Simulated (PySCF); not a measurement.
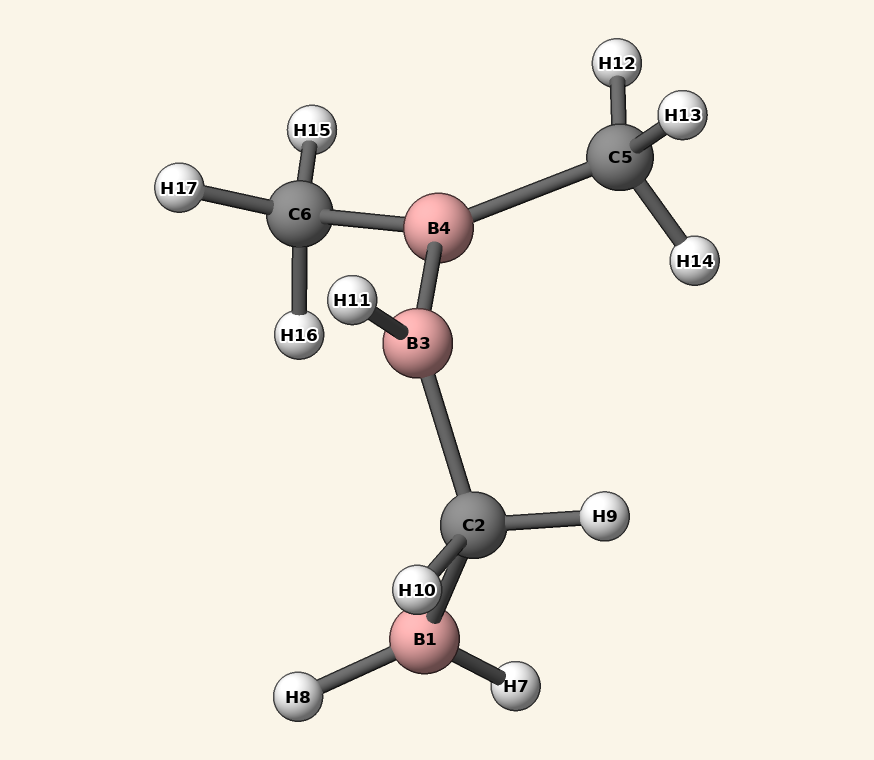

The questions are on isotropic NMR shieldings of the H atoms. Geometry: a frame of a GFN2-xTB molecular-dynamics simulation, not a minimum. Level of theory: GIAO PBE0/pcSseg-1 NMR shielding, non-relativistic, gas phase (PySCF 2.14.0).

Which H atom is the most shielded (lowest chemical shift)?

Answer. H15 (31.98 ppm).

Which H atom is the least shielded (highest chemical shift)?

Answer. H11 (21.92 ppm).

How wide is the range of H shifts?

Answer. 10.06 ppm.

Give the isotropic NMR shieldings of the H atoms atom by atom.

| atom | σ (ppm) |
| --- | --- |
| H7 | 23.82 |
| H8 | 24.18 |
| H9 | 29.19 |
| H10 | 27.34 |
| H11 | 21.92 |
| H12 | 31.23 |
| H13 | 31.19 |
| H14 | 31.10 |
| H15 | 31.98 |
| H16 | 31.86 |
| H17 | 29.66 |

The PBE0/pcSseg-1 NMR shielding run behind this (17 atoms in its input) took 48 s of wall time on one thread (processor not recorded).
